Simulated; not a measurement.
## Electronic structure of WS in real space

The calculation's input:

```
crystal:
  lattice:
    - [0.0, 2.9594703353, 2.9594703353]
    - [2.9594703353, 0.0, 2.9594703353]
    - [2.9594703353, 2.9594703353, 0.0]
  atoms:
    - { symbol: W, position: [0.0, 0.0, 0.0], spin: 3.03 }
    - { symbol: S, position: [0.25, 0.25, 0.25], spin: -0.32 }
basis:
  ecutwfc: 500
kpoints:
  mp_grid: { grid: [12, 12, 12] }
hamiltonian:
  xc: r2scan
  hubbard: { sites: [{ species: W, l: d, u_eff: 6.2 }] }
scf:
  occupations: { method: gaussian, width: 0.1 }
output:
  forces: true
  stress: true
  eigenvalues: true
  populations: true
  write_density: true
  write_potential: true
  elf: true
  volumetric_format: npy
magnetization:
  spin_polarized: true
relax:
  adjacent_minimum: "off"
  f_tol: 0.01
  max_steps: 80
  cell: { stress_tol: 0.05 }
```

Run with:

```sh
dft run input.yaml --threads 1 --pin off --max-ram 2560MiB --backend cpu --events-out ev --progress --plain --runs-dir out
```

Below, planes, directions and counts refer to the conventional cell (a = 5.92 Å, b = 5.92 Å, c = 5.92 Å, α = 90.00°, β = 90.00°, γ = 90.00°).

Space group F-43m; started from the zinc blende prototype, which need not be the ambient phase; Hubbard U of 6.2 eV on W d only; spin-polarised.

The calculation used an electronic-structure code, DFT r2SCAN+U, scalar-relativistic, plane waves, PAW.

In a PAW calculation such maps are meaningful between the atoms, not at the nuclei.

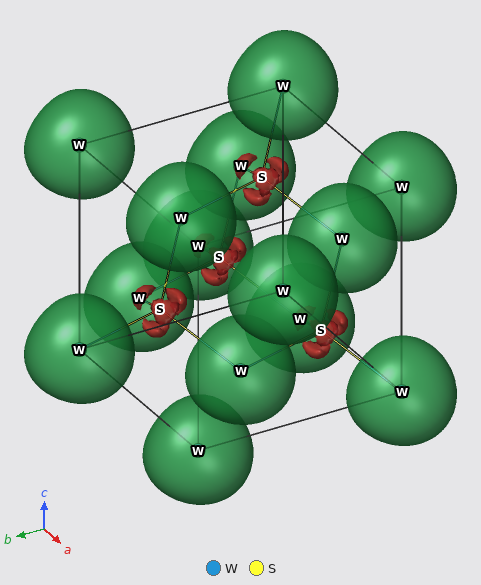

Figure 1. Isosurfaces of the spin density at +0.1 (green) and −0.1 e/Å³ (red), seen at an oblique angle. Sticks mark near contacts.

> Where is the spin, and how is it ordered?

The largest spin moments sit on W: +2.8 μB (×4) in one cell of 8 atoms, with smaller moments on other sites: S (up to −0.29 μB): parallel main moments in this solution. The cell of the calculation (2 atoms) carries 4.0 μB of net spin moment.

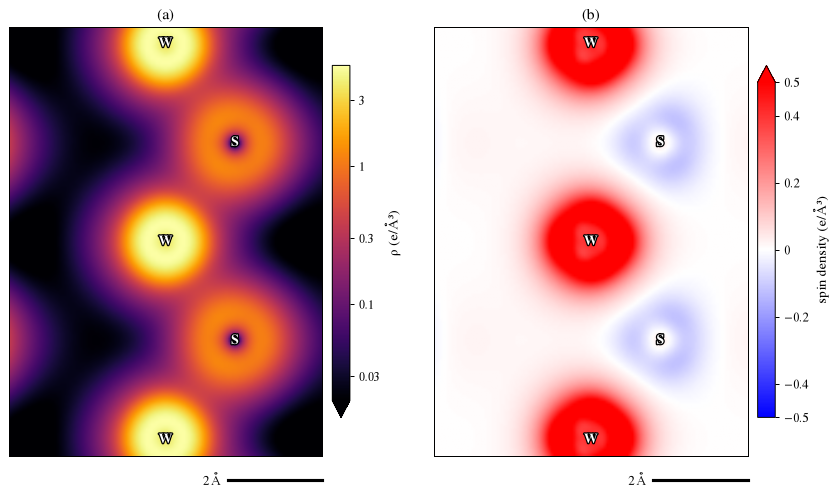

Figure 2. (a) valence electron density; (b) spin density on the (011) plane of the conventional cell.

> What does the map show?

The plane passes through W and S nuclei. W–S (2.56 Å): the density is about 0.45 e/Å³ at the midpoint. Between the atoms the lowest density in this plane is 0.01 e/Å³.

> Metal or insulator at this level of theory?

It has no gap at the Fermi level in this calculation; for some compounds with open d or f shells that is a failure of the functional, or of the magnetic order tried, and not a property.

The r2SCAN+U cell relaxation behind this (2 atoms in its input) took 67 s on one thread of Intel Xeon Platinum 8375C (Ice Lake), with a peak memory of 0.74 GiB. The host was shared with other jobs. The program was a development build.
